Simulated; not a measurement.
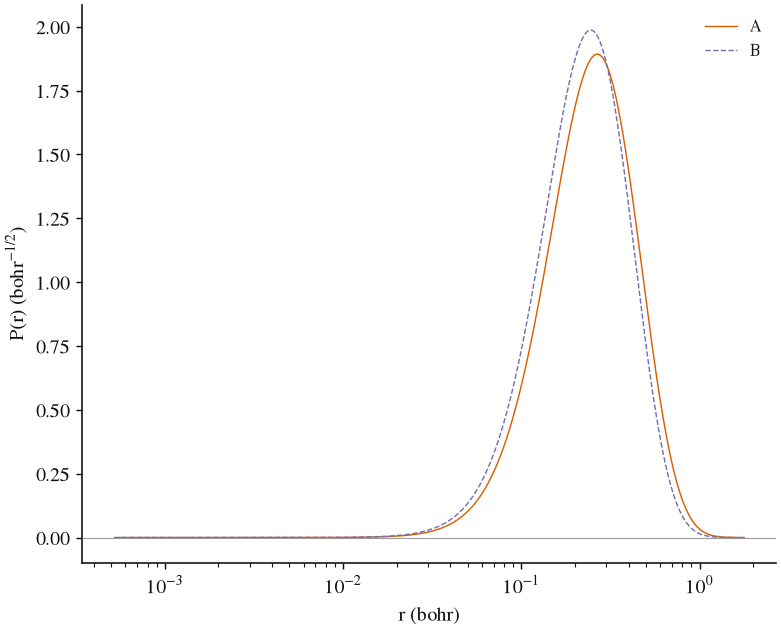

Two nuclei with the same 54 electrons, [Kr] 4d10 4f8 (open shells shared over both j by 2j + 1), were computed: Bk⁴³⁺; U³⁸⁺. Level of theory: Dirac Kohn-Sham, PBE, spin-unpolarised, spherical densities, point nucleus. Computed with the in-house radial solver.

The plot shows P(r) = r R(r) of the 4f5/2 orbital in both runs (large components where relativistic).

**Which curve belongs to which run?**

A is U³⁸⁺ (⟨r⟩ = 0.315 bohr, eigenvalue −1668 eV); B is Bk⁴³⁺ (⟨r⟩ = 0.288 bohr, eigenvalue −2086 eV). The larger nuclear charge pulls the orbital in.

Time and hardware: two timed runs behind this took 0.13 s of wall time each, on one thread (processor not recorded).
